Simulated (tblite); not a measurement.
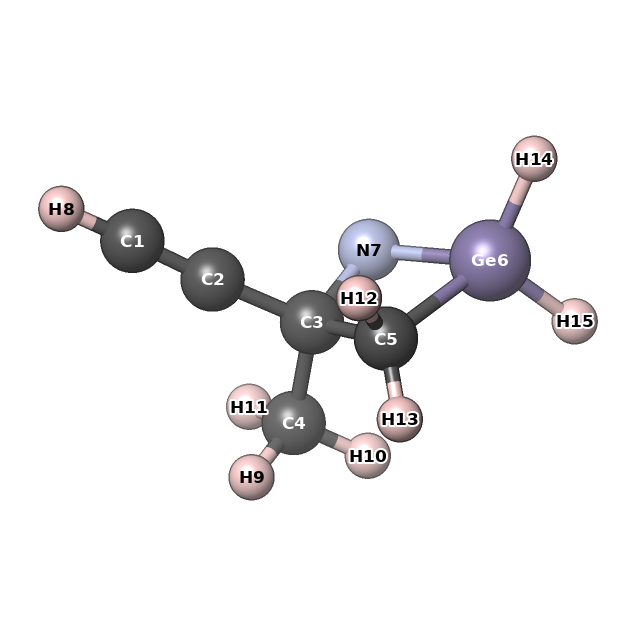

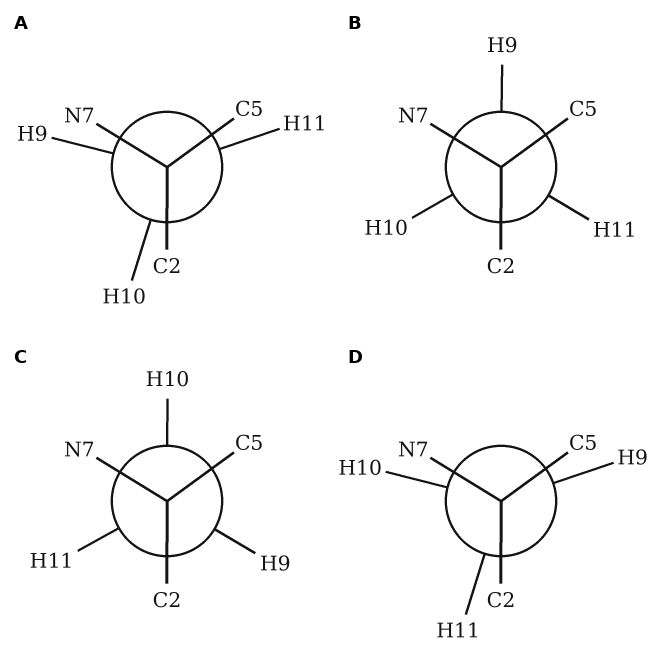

Distant atoms are faded towards the background colour. Bonds that would overlap in a projection are set slightly apart. Charge 0, doublet. The geometry was computed by an optimisation with GFN2-xTB. A GFN2-xTB frequency run at this geometry shows a minimum.

Which Newman projection shows the view along C3–C4, with C3 in front?

C. The torsion angle N7–C3–C4–H9 is 179°, antiperiplanar (anti).

The GFN2-xTB harmonic vibrations run behind this (15 atoms in its input) took 0.4 s on one thread of Arm Neoverse V2, with a peak memory of 0.18 GiB. The host was shared with other jobs, which can slow a run.
